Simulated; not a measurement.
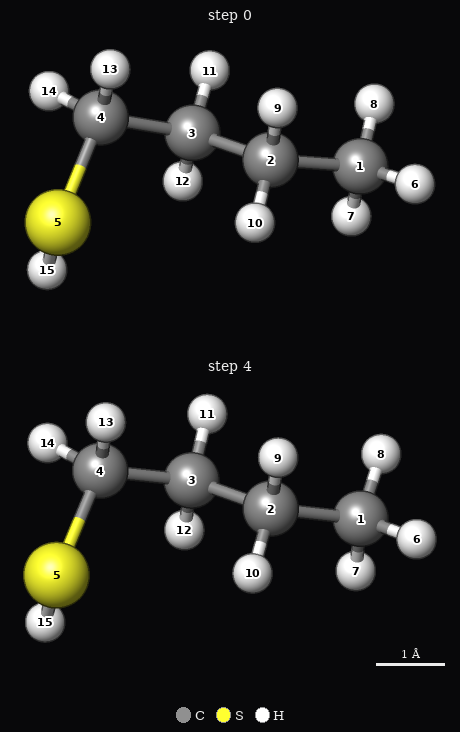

The structure of C₄H₁₀S (coarse preliminary run) before (top) and after (bottom) a relaxation, at one scale.

Style: ball-and-stick. Shown face on.

The start comes from a force field.

Theory: RKS PBE-D4/def2-SVP.

The input:
```yaml
crystal:
  periodic: [false, false, false]
  atoms:
    - {symbol: C, position_ang: [-1.450800, 1.298300, 0.892200]}
    - {symbol: C, position_ang: [-0.089800, 0.633900, 0.668800]}
    - {symbol: C, position_ang: [-0.207200, -0.558200, -0.284600]}
    - {symbol: C, position_ang: [1.121500, -1.347200, -0.461400]}
    - {symbol: S, position_ang: [2.351500, -0.349600, -1.314900]}
    - {symbol: H, position_ang: [-1.394500, 2.112300, 1.552900]}
    - {symbol: H, position_ang: [-1.831800, 1.610600, -0.087300]}
    - {symbol: H, position_ang: [-2.158200, 0.583800, 1.249900]}
    - {symbol: H, position_ang: [0.276900, 0.274200, 1.629500]}
    - {symbol: H, position_ang: [0.639100, 1.340400, 0.303700]}
    - {symbol: H, position_ang: [-0.958900, -1.246900, 0.085600]}
    - {symbol: H, position_ang: [-0.564500, -0.261900, -1.237900]}
    - {symbol: H, position_ang: [1.533400, -1.625000, 0.531000]}
    - {symbol: H, position_ang: [0.954100, -2.251200, -1.068800]}
    - {symbol: H, position_ang: [1.705200, -0.163400, -2.496800]}
basis:
  gaussian: {orbitals: def2-SVP}
hamiltonian: {xc: pbe, dispersion: d4}
relax: {f_tol: 0.03, max_steps: 200}
```

What changed between the two?

The largest move after the best rigid fit is that of H11, 0.12 Å. By element the largest moves are H 0.12 Å, S 0.09 Å, C 0.05 Å. Some distances before and after: C1–H6 1.050 → 1.109 Å, C3–H12 1.060 → 1.114 Å, C1–H8 1.067 → 1.111 Å, C4–S5 1.799 → 1.840 Å. Among the angles between lasting bonds that change: C3–C4–S5 110.9° → 115.3°, S5–C4–H13 108.0° → 103.6°, C2–C1–H7 107.6° → 111.3°. Over 4 geometry steps the energy falls by 6.74 kcal/mol. Largest force component: 1.9 eV/Å at the start, 0.008 eV/Å at the end. The run took roughly 25 core-seconds on a shared host.
